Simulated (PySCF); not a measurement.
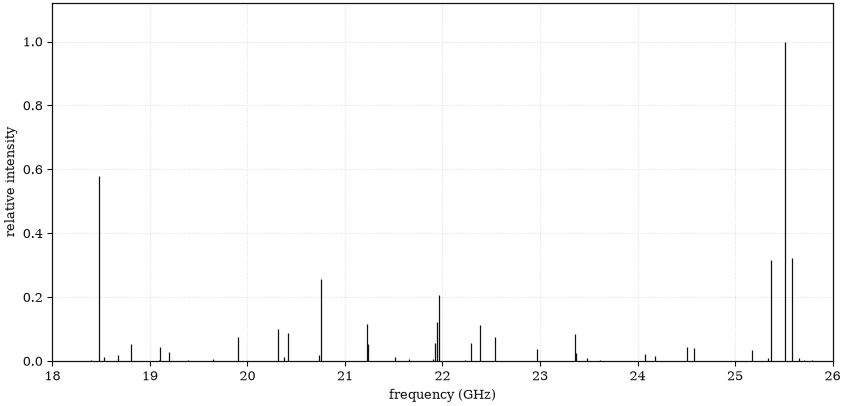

Simulated rotational absorption lines between 18 and 26 GHz at 2 K: rigid rotor with the equilibrium constants and dipole of one optimised conformer (PBE0-D3(BJ)/def2-SVP, PySCF 2.14.0), commonest isotopes; no centrifugal distortion, hyperfine structure, internal rotation or nuclear-spin weights; lines within 1 MHz of each other are summed.

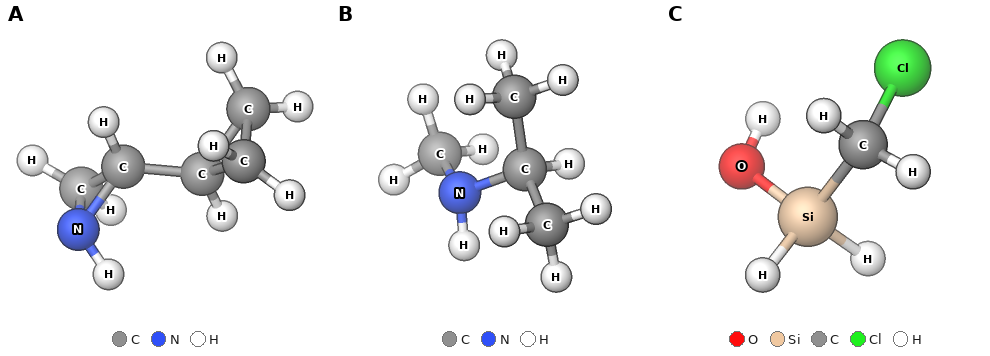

Which molecule gives this spectrum? Choose among the lettered structures.

Structure B, C₄H₁₁N, SMILES CNC(C)C. Rotational constants A, B, C = 7.550, 3.642, 2.721 GHz, |μa|, |μb|, |μc| = 0.09, 0.44, 0.74 D.

Note: coarse grid, loose stop and no frequency check, small forces are noise and the end may be a saddle.

Timing: 3 timed runs behind this (PBE0-D3(BJ)/def2-SVP geometry optimisation; inputs of 9 to 16 atoms) took 12 to 27 s of wall time each, on one thread (processor not recorded).
